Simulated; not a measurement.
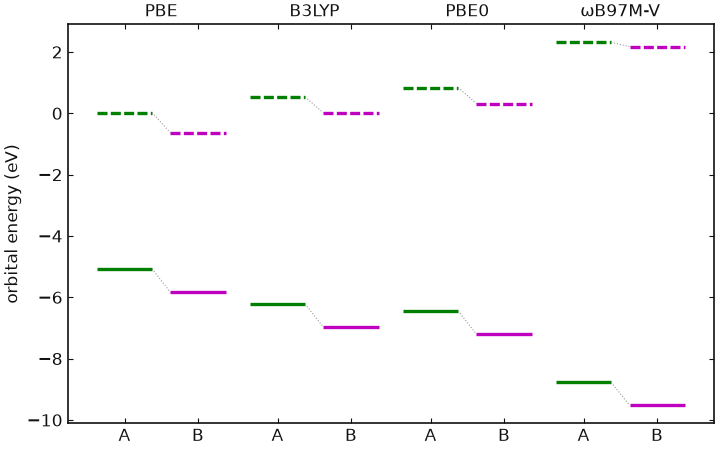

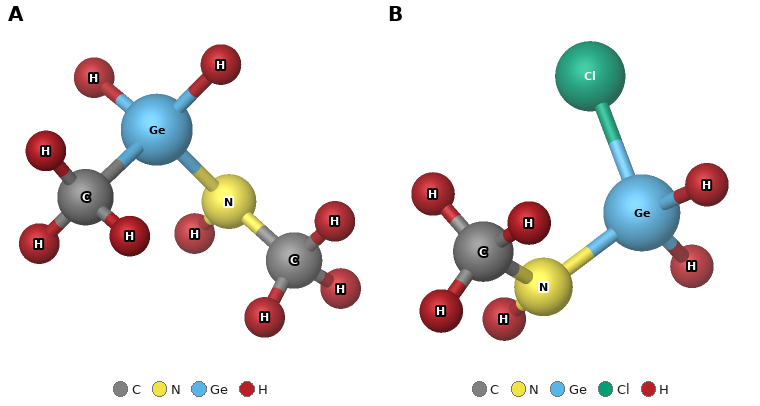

One change: A, C₂H₉GeN (SMILES C[NH][GeH2][CH3]), becomes B, CH₆ClGeN (SMILES C[NH][GeH2][Cl]). CH₃ on Ge is replaced by Cl. HOMO (solid) and LUMO (dashed) computed in def2-TZVPP at PBE0-D4/def2-TZVP geometries, both minima by their frequencies, gas phase. Empty levels above zero depend strongly on the basis.

**What does the change do to HOMO and LUMO?**

PBE: the HOMO falls by 0.76 eV, the LUMO falls by 0.66 eV, and the separation goes from 5.10 to 5.20 eV. B3LYP: the HOMO falls by 0.75 eV, the LUMO falls by 0.52 eV, and the separation goes from 6.75 to 6.98 eV. PBE0: the HOMO falls by 0.76 eV, the LUMO falls by 0.52 eV, and the separation goes from 7.28 to 7.52 eV. ωB97M-V: the HOMO falls by 0.74 eV, the LUMO falls by 0.14 eV, and the separation goes from 11.09 to 11.69 eV.

**Do the functionals agree on the effect?**

They agree on the direction for both levels; the HOMO shift lies between −0.76 and −0.74 eV and the LUMO shift between −0.66 and −0.14 eV, while the separations themselves differ by up to 6.5 eV between functionals.

Note: one conformer of each flexible molecule.
